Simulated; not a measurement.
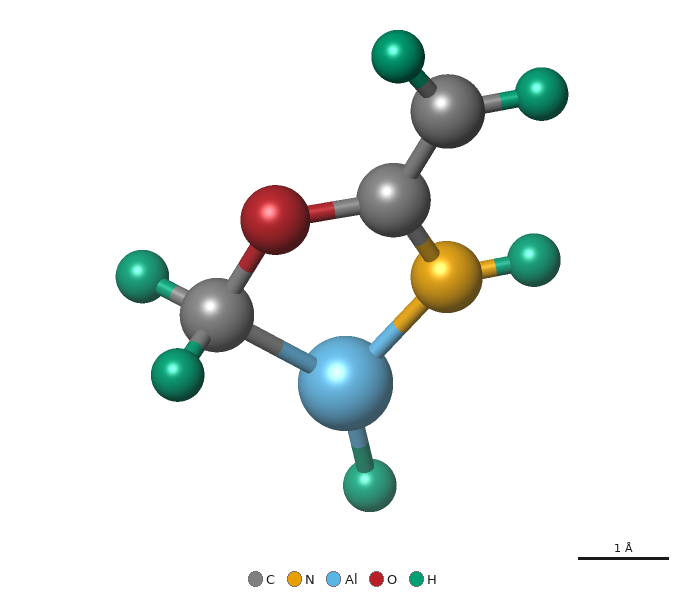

Every bond is drawn as one stick, whatever its order.

Give the formula.

Answer. C₃H₆AlNO, 12 atoms: 3 carbon, 6 hydrogen, 1 aluminium, 1 nitrogen and 1 oxygen.

Name some functional groups or characteristic bonds that it holds.

Answer. Among them: ether, alkene.

More results for the same structure follow; atom numbers are the same in all pictures, views and colours differ. The computed structure is the end point of a PBE0-D4/def2-TZVP optimisation.

## Geometry

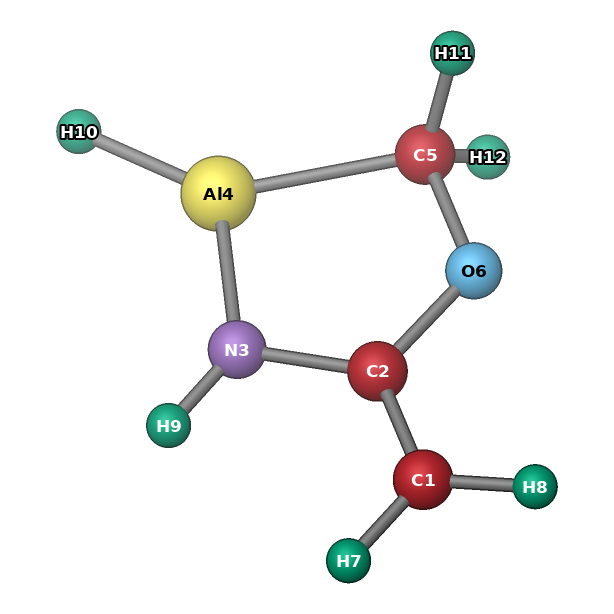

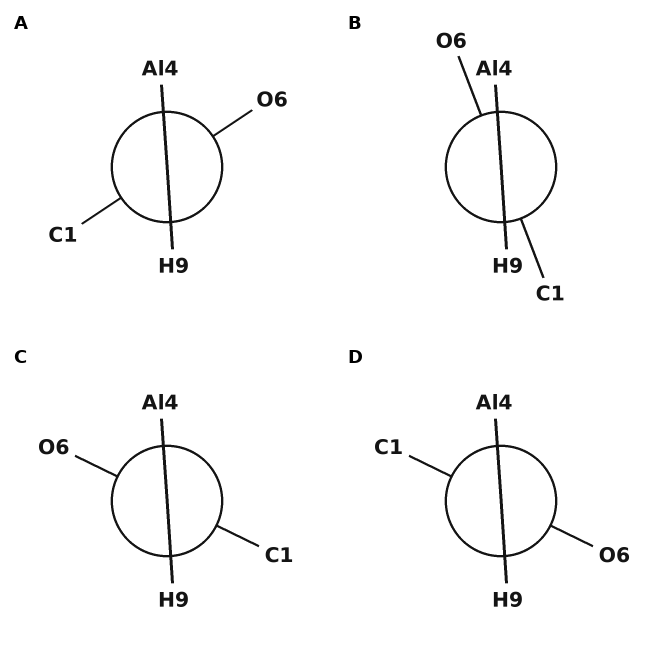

Atoms fade into the background with distance from the viewer. Bonds that would overlap in a projection are set slightly apart.

Which Newman projection shows the view along N3–C2, with N3 in front?

Answer. B. The torsion angle Al4–N3–C2–O6 is 0°, synperiplanar (eclipsed).

## Electronic properties

Level of theory: RKS ωB97M-V/def2-TZVPP.

Predict the main results.

- dipole moment: 3.25 D
- HOMO energy (Kohn–Sham orbital): −7.64 eV
- LUMO energy (Kohn–Sham orbital): 0.56 eV
- HOMO–LUMO gap: 8.21 eV

## Vibrations

Harmonic vibrations computed with RKS PBE0-D4/def2-TZVP at a stationary point of the same level.

How many vibrational modes are there, and where do they lie?

Answer. 30 modes: 80, 152, 372, 422, 442, 541, 552, 596, 638, 669, 705, 707, 734, 834, 855, 978, 1088, 1204, 1215, 1254, 1369, 1426, 1472, 1708, 1973, 3033, 3067, 3198, 3295, 3665 cm⁻¹.

## Charges

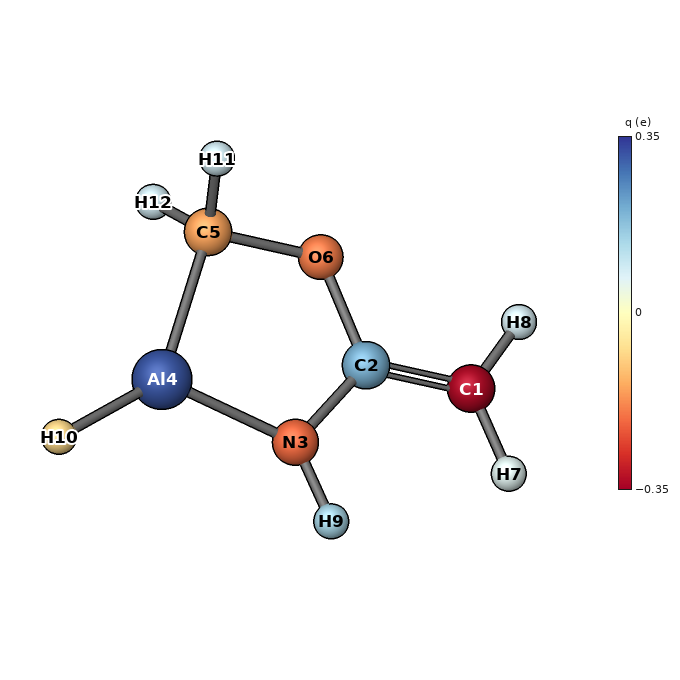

Atoms are coloured by their Mulliken charges. Level of theory: RKS PBE-D4/def2-TZVPP.

Which atom carries the highest charge (most positive or least negative)?

Answer. Al4 (0.31 e).

And the lowest?

Answer. C1 (−0.33 e).

Give the Mulliken charges atom by atom.

```
atom  value (e)
  C1      −0.33
  C2       0.20
  N3      −0.21
 Al4       0.31
  C5      −0.15
  O6      −0.19
  H7       0.06
  H8       0.08
  H9       0.14
 H10      −0.08
 H11       0.09
 H12       0.09
```

Mulliken values depend strongly on the basis set and can even reverse the polarity of a bond.

Wall time of the runs with 12 atoms in the input: PBE-D4/def2-TZVPP single point, 3.5 s; wB97M-V/def2-TZVPP single point, 16 s; PBE0-D4/def2-TZVP relaxation, 51 s; PBE0-D4/def2-TZVP vibrational analysis, 4 min. They ran on 4 threads of Arm Neoverse V2. Each time covers all that its run computed. The hosts were shared with other jobs. The program was a development build.
